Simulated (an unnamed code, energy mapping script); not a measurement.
# VS in a distorted zinc-blende structure: J from the energies of magnetic orders

Wanted: the magnetic order of VS in a distorted zinc-blende structure, its couplings and an estimate of its ordering temperature, by PBE+U (3.52 eV).

Calculated with the unnamed code; PBE with U = 3.52 eV on V d, ortho-atomic projectors; plane waves, U on orthogonalised atomic orbitals unless named otherwise, collinear spin, no spin–orbit coupling.

In doubt: warnings of the run leave room for a lower electronic state (step 4), so energies may not be the lowest and differences between runs may mislead.

### 1. The starting structure

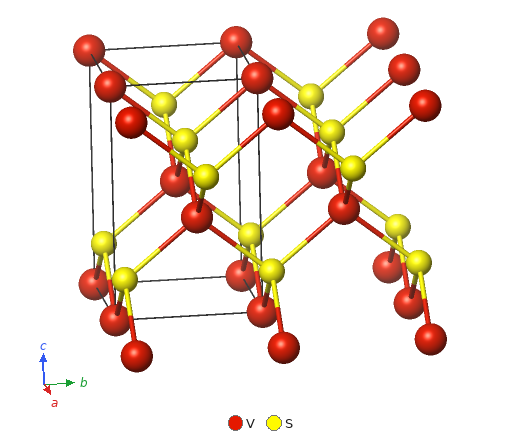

Start, viewed slightly off an axis; vanadium red, sulfur yellow. 2×2×1 cells are drawn. This picture shows the conventional cell, with its axes. Some periodic images of atoms are drawn too.

Structure file:

```cif
data_structure
_symmetry_space_group_name_H-M 'P 1'
_symmetry_Int_Tables_number 1
_cell_length_a 4.0201
_cell_length_b 4.0193
_cell_length_c 3.7332
_cell_angle_alpha 62.341
_cell_angle_beta 62.320
_cell_angle_gamma 55.339
_cell_volume 42.25
loop_
_atom_site_label
_atom_site_type_symbol
_atom_site_fract_x
_atom_site_fract_y
_atom_site_fract_z
_atom_site_occupancy
V1 V 0.00000 0.00000 0.00000 1
S2 S 0.25000 0.25000 0.25000 1
```

This cell was built for the study (zincblende prototype, lattice guessed from radii), not taken from an experiment; the compound need not form in this structure.

The cell was relaxed beforehand in the unnamed code under PBEsol with U = 3.2 eV on V d, ortho-atomic projectors, from parallel moments.

The U corrects the self-interaction that lets semilocal functionals spread d and f electrons too far. Its value here is typed, not computed.

### 2. One set of occupation matrices for all orders

A corrected shell can settle in several orbital fillings. One parallel run, with an occupation width a fifth wider than the orders use, therefore is to supply the occupation matrices. All orders start from them.

Input file input.yaml:

```yaml
crystal:
  lattice:
    - [0.0, 2.640361663, 3.031390373]
    - [2.639190453, 0.0, 3.031390373]
    - [2.639190453, 2.640361663, 0.0]
  atoms:
    - { symbol: V, position: [0.0, 0.0, 0.0], spin: 2.0 }
    - { symbol: S, position: [0.25, 0.25, 0.25] }
magnetization:
  spin_polarized: true
kpoints:
  mp_grid: { grid: [10, 10, 10] }
hamiltonian:
  xc: pbe
  hubbard:
    sites: [{ species: V, l: d, u_eff: 3.52 }]
    projectors: ortho-atomic
scf:
  occupations: { method: fermi_dirac, width: 0.06 }
output:
  eigenvalues: true
```

Launch:

```sh
$ dft run input.yaml --threads 4 --pin off --max-ram 8192MiB --backend cpu --events-out ev --progress --plain --runs-dir out
```

Numbers of over 12 decimals in the logs are rounded to 6 here.

Log:

```text
Engine: dft, aarch64-unknown-linux-gnu
Pseudopotentials: kind: paw
Pseudopotential: V, paw, valence charge 13, recommended cutoff 420 eV (normal), V.paw
Pseudopotential: S, paw, valence charge 6, recommended cutoff 420 eV (normal), S.paw
Functional definition: PBE
  parameter kappa = 0.804
  parameter beta = 0.066725
  exchange = pbe_x(kappa = kappa, mu = beta*pi^2/3)
  correlation = pbe_c(beta = beta)
Crystal: 2 atoms, lattice volume = 42.248 Å³
Basis set: ecut = 420 eV, 815 PW (Γ)
Bands: 15, of which v1, the nominal top of the filled ones, is band 10 counted from 1 (9 counted from 0)
Symmetry: 4 space group operations
Space group: F222 (ITA 22), of the structure as read, at distance tolerance 3.5e-5 Å
Magnetic group: BNS 22.45 (UNI 143), of the structure as read, at distance tolerance 3.5e-5 Å
k-points: 171 of 1000 (time reversal used)
Non-local potential: V, projectors of the file, l = 0: 3, l = 1: 2, l = 2: 3, l = 3: 1
Non-local potential: S, projectors of the file, l = 0: 2, l = 1: 2, l = 2: 2
PAW form: soft (Blöchl's): semilocal exchange-correlation on the pseudo side does not see the compensation charge
PAW one-centre angular grid: V, 590 points (default); XC on 64 Gauss nodes
PAW one-centre angular grid: S, 110 points (default); XC on 64 Gauss nodes
Initial density: superposition of atomic densities (chi_scale 0.1, normalization cell, long waves kept (reshape's long-wave potential 0.00 eV rms))
Starting moments: Σ|m| = 2 μB on 1 of 2 sites
Initial wavefunctions: pseudopotential atomic-orbital guess
Functional: x = pbe(κ = 0.804, μ = 0.219515), c = pbe(β = 0.066725)
SCF iter   1: F=—  HF=-3812.900958 eV  |F-HF|=—  |Δ(HF+E_count)|=         —  Δρ=8.12e-2 (↑8.12e-2 ↓2.27e-2)  dr2=3.24e0  dr2_m=7.81e-1  M=3.000 μB ∫|m|=3.334 μB  β_m=1.00  ethr=3.10e-3  ⟨swp⟩=4.9  Hψ=25656  notcnv=0
preconditioner: auto → Kerker (q_TF=auto, 2.388 Å⁻¹)  [metal: Δε(μ)=0.010 eV  Ē_g=8.037 eV  σ=0.060 eV  W_gap=0.04  n_scr=14 (ndim 8)  ℏωp=18.9 eV  f_vac=0.000  D(μ)=1.30/eV (n_scr^D=10)]
spin=Collinear: Kerker preconditioning applied to the charge; magnetization (m = ρ↑ − ρ↓) channel mixes plain (no charge-response kernel on spin).
SCF iter   2: F=—  HF=-3812.909731 eV  |F-HF|=—  |Δ(HF+E_count)|=   8.77e-3  Δρ=2.12e-2 (↑2.12e-2 ↓1.80e-2)  dr2=8.05e-1  dr2_m=1.36e-2  M=3.000 μB ∫|m|=3.425 μB  β_m=1.00  ethr=3.10e-3  ⟨swp⟩=2.3  Hψ=12148  notcnv=0  defer=253
SCF iter   3: F=—  HF=-3813.074619 eV  |F-HF|=—  |Δ(HF+E_count)|=   1.65e-1  Δρ=1.43e-2 (↑1.43e-2 ↓8.69e-3)  dr2=1.86e-1  dr2_m=1.37e-2  M=3.000 μB ∫|m|=3.386 μB  β_m=0.30  ethr=3.10e-3  ⟨swp⟩=2.3  Hψ=7287  notcnv=0  defer=253
[...]
SCF 1 converged in 16 iterations: F = -3813.501609 eV  dr2 = 4.32e-9
[...]
Symmetry: 2 space group operations
k-points: 282 of 1000 (time reversal used)
[...]
Starting moments: Σ|m| = 2 μB on 1 of 2 sites; this step starts from the density that it was given
[...]
spin=Collinear: Kerker preconditioning applied to the charge; magnetization (m = ρ↑ − ρ↓) channel mixes plain (no charge-response kernel on spin).
[...]
an SCF along what the orbitals of the run's state read of its open shells (or to have them read: on a GPU, or by another smearing), with 2 of the crystal's symmetry operations given up (282 k-points in place of 171), reached no lower state that the run goes on to. This is no proof of a minimum
[...]
spin=Collinear: Kerker preconditioning applied to the charge; magnetization (m = ρ↑ − ρ↓) channel mixes plain (no charge-response kernel on spin).
[...]
an SCF along what the orbitals of the run's state read of its open shells (or to have them read: on a GPU, or by another smearing), with 2 of the crystal's symmetry operations given up (282 k-points in place of 171), reached no lower state that the run goes on to. This is no proof of a minimum
SCF converged after 16 iterations
Magnetization: 3.0000 μB (11.0000 up, 8.0000 down)
Absolute magnetization: 3.2384 μB (∫|ρ↑−ρ↓|, with the PAW one-centre terms)
Spin contamination: 0.0497 ħ² per cell (⟨S²⟩ above its minimum at these occupations)
Per-site moments (μB) at R_I (Å): [(2.426956, 0.991849), (-0.094619, 0.991849)]
Free energy (F): -3813.501609 eV
Harris-Foulkes:  -3813.501609 eV  (|F-HF|=9.92e-9)
Internal energy: -3813.497163 eV  (E = F + TS)
E sigma→0 (E₀):  -3813.499386 eV
Entropy (-TS):   -0.004446 eV (-2.223 meV/atom)
Fermi energy:    8.565718 eV
--- Per-component energies (eV) ---
  E_band       = -253.427654
  E_kinetic    = 442.365681
  E_local      = -1604.084311  (includes V_loc(G=0)·N_el)
  E_nonlocal   = -11.052452
  E_hartree    = 690.897117
  E_xc         = -226.217422
  E_vxc        = -250.899318  (∫ρ·V_xc dr)
  E_hubbard    = 1.530146  (on-site DFT+U / exact-exchange correction)
  E_vhub       = -3.405161  (the Hubbard potential's part of the band-sum identity)
  E_paw        = -1717.050987  (= ΣΔE_a)
  E_vpaw       = -208.146674  (= ΣTr[D̂ρ^β])
  E_aug_tail   = 0.000273  (compensation charges beyond the density's cutoff)
  E_ewald      = -1389.885207
  E_smearing   = -0.004446  (= −TS)
  E_closure    = 0.000000  (closes the sum)
  Σ components = -3813.501609   (vs F -3813.501609, Δ=0.00e0)
--- Band table (eV; the first three rows and the last of 342) ---
  k-point 0 ↑: bands = [... 6 lower, 4.5913, 4.5916, 5.2419, 6.1885, 9.6173, 9.6957, 11.5001, 11.5003, ... 1 higher]
  k-point 1 ↑: bands = [... 6 lower, 4.3858, 4.6095, 5.2816, 6.1851, 9.4144, 10.0543, 11.3185, 11.3810, ... 1 higher]
  k-point 2 ↑: bands = [... 6 lower, 3.9850, 4.6385, 5.4139, 6.2137, 8.9056, 10.5728, 11.0729, 11.1619, ... 1 higher]
  k-point 170 ↓: bands = [... 6 lower, 5.2827, 5.2828, 9.4921, 10.9851, 11.2991, 11.2993, 12.7189, 14.9401, ... 1 higher]
Occupation matrices written to <dir>
```

It took 44 s on 4 threads of Arm Neoverse V1, shared host; peak memory 1.2 GiB; 2.8 min of CPU time.

Reading the cycles: dr2 is the Hartree energy of the density residual (eV), the measure of convergence; HF is the Harris–Foulkes estimate of the energy, which meets the free energy F at convergence.

This step gave:

| Item | Value |
| --- | --- |
| final state | ferromagnetic |
| electrons in the corrected shells | 3.674 e |
| largest moment | 2.427 μB |

### 3. Parallel start in cell A (4 atoms)

The parallel order is the zero of energy for this cell and mesh.

Input file input.yaml:

```yaml
crystal:
  lattice:
    - [-2.639190453, 2.640361663, 0.0]
    - [-2.639190453, 0.0, -3.031390373]
    - [-5.278380906, -2.640361663, 3.031390373]
  atoms:
    - { symbol: V, position: [0.0, 0.0, 0.0], spin: 2.0 }
    - { symbol: V, position: [0.5, 0.5, 0.5], spin: 2.0 }
    - { symbol: S, position: [0.375, 0.375, 0.875] }
    - { symbol: S, position: [0.875, 0.875, 0.375] }
magnetization:
  spin_polarized: true
kpoints:
  mp_grid: { grid: [10, 9, 5] }
hamiltonian:
  xc: pbe
  hubbard:
    sites:
      - { species: V, l: d, u_eff: 3.52 }
      - { site: 0, l: d, u_eff: 3.52, starting_ns: [{ spin: up, occupation_matrix: v1_major }, { spin: down, occupation_matrix: v1_minor }] }
      - { site: 1, l: d, u_eff: 3.52, starting_ns: [{ spin: up, occupation_matrix: v1_major }, { spin: down, occupation_matrix: v1_minor }] }
    projectors: ortho-atomic
    occupation_matrices:
      v1_major:
        matrix:
          - [0.963, 0.0, 0.0, 0.0, 0.0]
          - [0.0, 0.274, 0.0, 0.0, 0.0]
          - [0.0, 0.0, 0.274, 0.0, 0.0]
          - [0.0, 0.0, 0.0, 0.965, 0.0]
          - [0.0, 0.0, 0.0, 0.0, 0.877]
      v1_minor:
        matrix:
          - [0.035, 0.0, 0.0, 0.0, 0.0]
          - [0.0, 0.097, 0.0, 0.0, 0.0]
          - [0.0, 0.0, 0.097, 0.0, 0.0]
          - [0.0, 0.0, 0.0, 0.028, 0.0]
          - [0.0, 0.0, 0.0, 0.0, 0.063]
scf:
  occupations: { method: fermi_dirac, width: 0.05 }
output:
  eigenvalues: true
```

Log:

```text
[...]
Crystal: 4 atoms, lattice volume = 84.496 Å³
Basis set: ecut = 420 eV, 1649 PW (Γ)
Bands: 26, of which v1, the nominal top of the filled ones, is band 19 counted from 1 (18 counted from 0)
Symmetry: 2 space group operations
[...]
k-points: 226 of 450 (time reversal used)
[...]
Starting moments: Σ|m| = 4 μB on 2 of 4 sites
[...]
SCF iter   1: F=—  HF=-7627.190204 eV  |F-HF|=—  |Δ(HF+E_count)|=         —  Δρ=8.45e-2 (↑8.45e-2 ↓2.30e-2)  dr2=5.88e0  dr2_m=1.69e0  M=6.000 μB ∫|m|=6.431 μB  β_m=1.00  ethr=3.10e-3  ⟨swp⟩=5.4  Hψ=45822  notcnv=0
[...]
SCF iter   9: F=—  HF=-7626.999655 eV  |F-HF|=—  |Δ(HF+E_count)|=   2.86e-3  Δρ=1.20e-4 (↑1.20e-4 ↓7.82e-5)  dr2=9.04e-6  dr2_m=2.04e-6  M=6.000 μB ∫|m|=6.486 μB  β_m=0.30  ethr=5.84e-8  ⟨swp⟩=2.0  Hψ=20088  notcnv=0  defer=761
[...]
spin-set hold released at iteration 9 (settled: charge residual and site-moment steps within their bounds): the magnetisation degrees of freedom join the quasi-Newton model from the next iteration; the mixer history was flushed
SCF iter  10: F=—  HF=-7627.001112 eV  |F-HF|=—  |Δ(HF+E_count)|=   1.46e-3  Δρ=1.23e-4 (↑1.23e-4 ↓6.19e-5)  dr2=6.51e-6  dr2_m=2.89e-6  M=6.000 μB ∫|m|=6.485 μB  β_m=0.65  ethr=2.38e-8  ⟨swp⟩=2.0  Hψ=19716  notcnv=0  defer=761
[...]
SCF iter  16: F=-7627.002698 eV  HF=-7627.002698 eV  |F-HF|=9.35e-8  |Δ(HF+E_count)|=   5.09e-7  Δρ=8.50e-6 (↑8.50e-6 ↓7.47e-7)  dr2=2.02e-8  dr2_m=1.34e-8  M=6.000 μB ∫|m|=6.475 μB  ethr=1.03e-10  ⟨swp⟩=2.6  Hψ=25114  notcnv=0
SCF 1 converged in 16 iterations: F = -7627.002698 eV  dr2 = 2.02e-8
[...]
SCF converged after 16 iterations
Magnetization: 6.0000 μB (22.0000 up, 16.0000 down)
Absolute magnetization: 6.4761 μB (∫|ρ↑−ρ↓|, with the PAW one-centre terms)
[...]
Per-site moments (μB) at R_I (Å): [(2.426998, 0.991849), (2.426998, 0.991849), (-0.094435, 0.991849), (-0.094435, 0.991849)]
Free energy (F): -7627.002698 eV
[...]
Internal energy: -7626.997203 eV  (E = F + TS)
E sigma→0 (E₀):  -7626.999951 eV
Entropy (-TS):   -0.005495 eV (-1.374 meV/atom)
Fermi energy:    8.555008 eV
[...]
--- Specified on-site occupations, and those of the state reported ---
  electrons in the specified blocks: 7.3460 specified, 7.3471 found
  site 0 (l=d) ↑: largest change of an orbital's occupation 0.0022; electrons 3.3530 specified, 3.3538 found; spectral distance 0.0018
[...]
site 0 (l=d) ↓: largest change of an orbital's occupation 0.0004; electrons 0.3200 specified, 0.3198 found; spectral distance 0.0005
[...]
--- Band table (eV; the first three rows and the last of 452) ---
  k-point 0 ↑: bands = [... 15 lower, 4.5935, 5.2420, 6.0676, 6.1899, 6.5901, 7.4699, 9.5357, 9.6178, ... 3 higher]
  k-point 1 ↑: bands = [... 15 lower, 4.6092, 5.2818, 5.9280, 6.1864, 6.5043, 7.6932, 9.4134, 9.7294, ... 3 higher]
  k-point 2 ↑: bands = [... 15 lower, 4.6382, 5.4139, 5.6508, 6.2149, 6.3332, 8.2464, 8.9047, 10.1880, ... 3 higher]
  k-point 225 ↓: bands = [... 15 lower, 5.1286, 9.5061, 10.6292, 11.1029, 11.4625, 11.7228, 11.7665, 12.3241, ... 3 higher]
Occupation matrices written to <dir>
```

The job ended after 46 s (4 threads; peak memory 1.1 GiB; 2.8 min of CPU time).

Spin moment in the sphere by atom:

| atom | spin moment in the sphere (μB) |
| --- | --- |
| V1 | 2.43 |
| V2 | 2.43 |
| S3 | -0.09 |
| S4 | -0.09 |

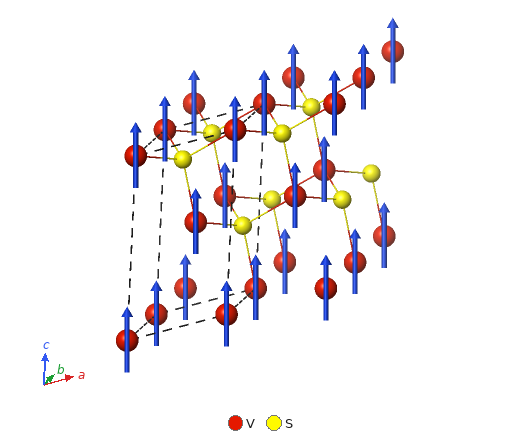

Spin moment in the sphere as arrows, the longest 2.43 μB. Up and down stand for the sign. Arrows give size and sign along the axis of quantisation, drawn up and down the page. Bonds to atoms that aren't drawn are left out. 2×2×1 cells are drawn. Some periodic images of atoms are drawn too.

The run ends ferromagnetic.

### 4. Run 2 (compensated +−; cell A, 4 atoms)

This order reverses 2 of the 4 neighbours at 3.73 Å, 4 of the 8 neighbours at 4.02 Å and 4 of the 4 neighbours at 5.28 Å, counted for an average magnetic atom.

input.yaml: that of step 3 with these lines changed.

```diff
@@ -7,3 +7,3 @@
     - { symbol: V, position: [0.0, 0.0, 0.0], spin: 2.0 }
-    - { symbol: V, position: [0.5, 0.5, 0.5], spin: 2.0 }
+    - { symbol: V, position: [0.5, 0.5, 0.5], spin: -2.0 }
     - { symbol: S, position: [0.375, 0.375, 0.875] }
@@ -20,3 +20,3 @@
       - { site: 0, l: d, u_eff: 3.52, starting_ns: [{ spin: up, occupation_matrix: v1_major }, { spin: down, occupation_matrix: v1_minor }] }
-      - { site: 1, l: d, u_eff: 3.52, starting_ns: [{ spin: up, occupation_matrix: v1_major }, { spin: down, occupation_matrix: v1_minor }] }
+      - { site: 1, l: d, u_eff: 3.52, starting_ns: [{ spin: up, occupation_matrix: v1_minor }, { spin: down, occupation_matrix: v1_major }] }
     projectors: ortho-atomic
```

Log:

```text
[...]
Crystal: 4 atoms, lattice volume = 84.496 Å³
Basis set: ecut = 420 eV, 1649 PW (Γ)
Bands: 26, of which v1, the nominal top of the filled ones, is band 19 counted from 1 (18 counted from 0)
Symmetry: 1 space group operations
[...]
k-points: 226 of 450 (time reversal used)
[...]
Starting moments: Σ|m| = 4 μB on 2 of 4 sites
Starting magnetic order: antiferromagnet; a translation exchanges its spin sublattices: spin-degenerate at every k-point
[...]
the translation (0.5, 0.5, 0.5) carries every atom to within crystal.symmetry.tolerance of an atom of its element with the starting moment reversed, but both spin channels are solved: the dense FFT box has an odd point count along it
SCF iter   1: F=—  HF=-7626.985065 eV  |F-HF|=—  |Δ(HF+E_count)|=         —  Δρ=6.04e-2 (↑6.04e-2 ↓6.04e-2)  dr2=5.72e0  dr2_m=1.53e0  M=0.000 μB ∫|m|=6.082 μB  β_m=1.00  ethr=3.10e-3  ⟨swp⟩=5.0  Hψ=46068  notcnv=0
[...]
SCF iter  36: F=-7626.832073 eV  HF=-7626.832073 eV  |F-HF|=8.72e-8  |Δ(HF+E_count)|=   1.59e-6  Δρ=6.41e-6 (↑5.04e-6 ↓6.41e-6)  dr2=2.12e-8  dr2_m=1.20e-8  M=-0.000 μB ∫|m|=5.975 μB  ethr=1.02e-10  ⟨swp⟩=4.9  Hψ=41662  notcnv=0
SCF 1 converged in 36 iterations: F = -7626.832073 eV  dr2 = 2.12e-8
[...]
Following the negative reading down, search 1: the free energy F (with its fill's electron-count term) along its direction. At the converged state itself: F - F(close) = -1.182e-10 eV
  point 1 (+, 4.0e-4 eV away): F - F(close) = -3.280e-6 eV
  point 2 (+, 1.6e-3 eV away): F - F(close) = -2.269e-5 eV
  point 3 (+, 6.4e-3 eV away): F - F(close) = -1.053e-4 eV
  point 4 (+, 2.6e-2 eV away): F - F(close) = -4.048e-4 eV
  point 5 (+, 1.0e-1 eV away): F - F(close) = -1.170e-3 eV
  point 6 (+, 4.1e-1 eV away): F - F(close) = +2.544e-5 eV
  point 7 (+, 1.6e0 eV away): F - F(close) = +3.449e-2 eV
  point 8 (-, 6.4e-3 eV away): F - F(close) = -1.691e-4 eV
  point 9 (-, 2.6e-2 eV away): F - F(close) = -6.682e-4 eV
  point 10 (-, 1.0e-1 eV away): F - F(close) = -2.758e-3 eV
  point 11 (-, 4.1e-1 eV away): F - F(close) = -1.080e-2 eV
  point 12 (-, 1.6e0 eV away): F - F(close) = -2.244e-2 eV
  point 13 (-, 6.6e0 eV away): F - F(close) = +1.183e-1 eV
[...]
spin=Collinear: Resta preconditioning applied to the charge; magnetization (m = ρ↑ − ρ↓) channel mixes plain (no charge-response kernel on spin).
[...]
SCF 2 converged in 43 iterations: F = -7626.904764 eV  dr2 = 1.64e-8
[...]
point 1 (+, 4.0e-4 eV away): F - F(close) = -1.171e-5 eV
  point 2 (+, 1.6e-3 eV away): F - F(close) = -2.698e-5 eV
  point 3 (+, 6.4e-3 eV away): F - F(close) = -6.771e-5 eV
  point 4 (+, 2.6e-2 eV away): F - F(close) = -1.801e-4 eV
  point 5 (+, 1.0e-1 eV away): F - F(close) = -3.174e-4 eV
  point 6 (+, 4.1e-1 eV away): F - F(close) = +2.689e-3 eV
  point 7 (-, 6.4e-3 eV away): F - F(close) = +1.974e-5 eV
  point 8 (-, 2.6e-2 eV away): F - F(close) = +3.222e-5 eV
  point 9 (-, 1.0e-1 eV away): F - F(close) = +3.736e-4 eV
[...]
SCF 3 converged in 10 iterations: F = -7626.912875 eV  dr2 = 9.83e-9
WARN: The SCF behind a search for a lower state had not converged behind 30 iterations. Another took its place, and the run ends on its state or on one found behind it. That no lower state lies beside that one is not known: compare its free energy with those of runs from other starting moments or densities.
The result is that of the SCF that stage 2 started: 0.081 eV lower in free energy than the state whose close was followed first; 109 iterations were spent on what was left
SCF converged after 10 iterations
Stability not told: the SCF's own minimisation came to no verdict on its close; the lowest value that the minimisation read is 2.8e-2 (residual 2.8e-3): no lower mode is shown, and none is ruled out
Magnetization: -0.0001 μB (19.0000 up, 19.0000 down)
Absolute magnetization: 5.8723 μB (∫|ρ↑−ρ↓|, with the PAW one-centre terms)
[...]
Per-site moments (μB) at R_I (Å): [(2.312337, 0.991849), (-2.312395, 0.991849), (-0.021905, 0.991849), (0.021922, 0.991849)]
Free energy (F): -7626.912875 eV
[...]
Internal energy: -7626.912102 eV  (E = F + TS)
E sigma→0 (E₀):  -7626.912489 eV
Entropy (-TS):   -0.000773 eV (-0.193 meV/atom)
Fermi energy:    8.471746 eV
[...]
--- Specified on-site occupations, and those of the state reported ---
  electrons in the specified blocks: 7.3460 specified, 7.2322 found
[...]
--- Band table (eV; the first three rows and the last of 452) ---
  k-point 0 ↑: bands = [... 15 lower, 5.1802, 5.8871, 6.6588, 8.3067, 9.9353, 10.4107, 10.7937, 11.2727, ... 3 higher]
  k-point 1 ↑: bands = [... 15 lower, 5.1786, 5.8712, 6.5945, 8.3025, 10.2162, 10.4879, 10.7624, 11.4604, ... 3 higher]
  k-point 2 ↑: bands = [... 15 lower, 5.2035, 5.8450, 6.4946, 8.3130, 10.4438, 10.6750, 11.0217, 11.6906, ... 3 higher]
  k-point 225 ↓: bands = [... 15 lower, 4.7332, 6.2677, 6.6906, 7.0448, 8.7674, 9.9901, 10.5157, 11.1854, ... 3 higher]
Occupation matrices written to <dir>
```

Elapsed: 9.8 min, on 4 threads; peak memory 2.4 GiB; 39 min of CPU time.

Spin moment in the sphere by atom:

| atom | spin moment in the sphere (μB) |
| --- | --- |
| V1 | 2.31 |
| V2 | -2.31 |
| S3 | -0.02 |
| S4 | 0.02 |

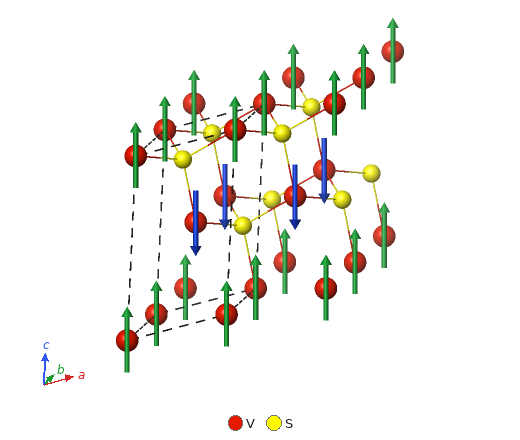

Spin moment in the sphere as arrows, the longest 2.31 μB. Up and down stand for the sign. Arrows give size and sign along the axis of quantisation, drawn up and down the page. The two directions have two colours. Bonds to atoms that aren't drawn are left out. 2×2×1 cells are drawn. Some periodic images of atoms are drawn too.

The run ends antiferromagnetic, 43.73 meV a magnetic atom above the parallel order of its cell.

(Part 1 of 2 ends here.)

[Logs and program files are shortened in this print: banners, set-up blocks, solver, clock and traceback lines can be left out without a mark of their own.]

[Logs are printed without paths, hosts, clocks, repeated set-up lines and the standing remarks that a program may print on its own settings, such as how far it seeks lower states.]

[Hosts, paths, dates, database ids (printed as entryN), source tags and the programs' standing remarks are cut or masked in the printed files.]

[Where a cell is said to come from a database of computed structures, the database is the Materials Project.]
